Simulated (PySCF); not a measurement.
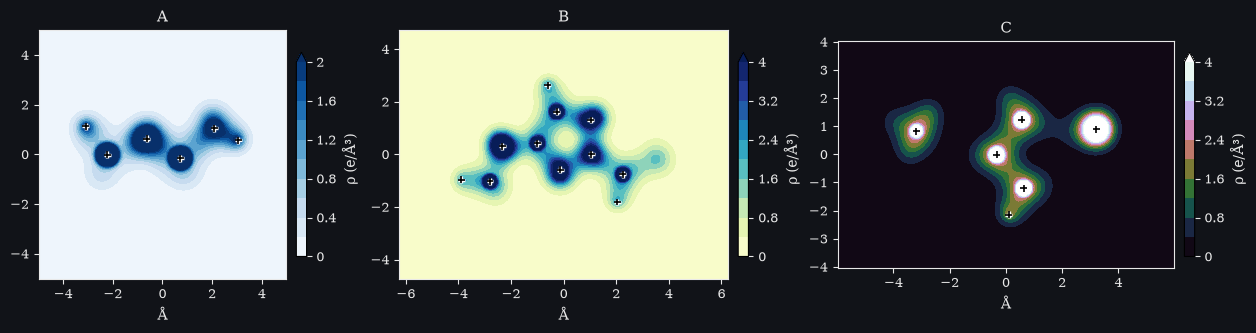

The total electron density of 3 systems, each on a plane through atoms (crosses mark nuclei in the plane).

These are results of PBE0/pcSseg-1, SCF density, gas phase, non-relativistic in PySCF, not measurements.

System 1: C6H11NOS, the plane of atoms C5, C4 and C9. Geometry: GFN2-xTB.

```tsv
atom	x (Å)	y (Å)	z (Å)
C	2.9909	0.2023	-0.4280
N	2.3815	-0.8711	0.3073
C	1.1506	-0.9263	0.5353
C	0.0616	0.0328	0.1214
C	-1.0251	0.1802	1.1858
C	-2.1403	0.9646	0.5248
S	-2.3790	0.2132	-1.1604
O	-3.2764	-0.9278	-0.9876
C	-0.6502	-0.4983	-1.1184
H	3.0320	1.1073	0.1830
H	4.0111	-0.1015	-0.6589
H	2.4676	0.4370	-1.3590
H	0.8117	-1.7951	1.0917
H	0.4912	1.0173	-0.0909
H	-0.6492	0.6830	2.0789
H	-1.3956	-0.8061	1.4744
H	-3.0878	0.9075	1.0540
H	-1.8654	2.0060	0.3638
H	-0.1453	-0.2364	-2.0456
H	-0.7888	-1.5782	-1.0746
```

System 2: C6H9N3O (SMILES COc1cnn(C2CC2)n1), the plane of atoms C4, N5 and N6. Geometry: GFN2-xTB.

```xyz
19

C     3.4649   -0.0582   -0.8449
O     2.9091   -0.5362    0.3633
C     1.5810   -0.4043    0.4626
C     0.7741   -0.8133    1.5383
N    -0.4781   -0.5103    1.2336
N    -0.4207    0.0473    0.0529
C    -1.5570    0.5102   -0.6517
C    -2.8047   -0.3256   -0.6371
C    -2.7532    0.9583    0.1311
N     0.7933    0.1376   -0.4623
H     2.9972   -0.5458   -1.7041
H     4.5254   -0.2976   -0.8050
H     3.3231    1.0220   -0.9356
H     1.0455   -1.2842    2.4576
H    -1.2593    1.0294   -1.5520
H    -3.3936   -0.3740   -1.5398
H    -2.7685   -1.2445   -0.0734
H    -2.6780    0.8904    1.2046
H    -3.3104    1.8081   -0.2303
```

System 3: C5H15NP2Si, the plane of atoms C7, P5 and N8. Geometry: GFN2-xTB.

```xyz
24

C     3.8185    0.0313    0.4277
P     2.9300   -1.2910   -0.5177
C     1.2915   -0.5205   -0.5121
C     0.1340   -1.1123   -0.2360
P    -1.3776   -0.1089   -0.3868
C    -2.4633   -0.7974    0.9331
C    -2.1492   -0.6559   -1.9488
N    -1.1743    1.4395   -0.4544
Si   -0.6469    2.4812    0.8031
H     4.8147   -0.3240    0.6835
H     3.2778    0.3012    1.3327
H     3.9160    0.9083   -0.2107
H     2.6938   -2.1408    0.5713
H     1.2625    0.5167   -0.8385
H     0.0692   -2.1444    0.0831
H    -3.4186   -0.2760    0.8854
H    -2.6193   -1.8670    0.8107
H    -2.0039   -0.6001    1.9008
H    -1.5174   -0.3152   -2.7668
H    -3.1267   -0.1854   -2.0361
H    -2.2474   -1.7393   -1.9813
H     0.6363    2.0848    1.4149
H    -0.5013    3.7723    0.1379
H    -1.6102    2.5627    1.9125
```

Which map belongs to which system?

Answer. Panel A is system 3, C5H15NP2Si: the plane holds P, C, N, Si and H. P–N (1.56 Å): ρ at the midpoint is about 1.6 e/Å³. Panel B is system 2, C6H9N3O: the plane holds C, O, N and H. N–N (1.31 Å): ρ at the midpoint is about 2.7 e/Å³. Panel C is system 1, C6H11NOS: the plane holds C, O and H. C–C (1.53 Å): ρ at the midpoint is about 1.6 e/Å³.

Time and hardware: 3 timed runs behind this (PBE0/pcSseg-1 NMR shielding; inputs of 19 to 24 atoms) took 50 to 97 s of wall time each, on one thread of Arm Neoverse V1. The hosts were shared, so the times are rough.
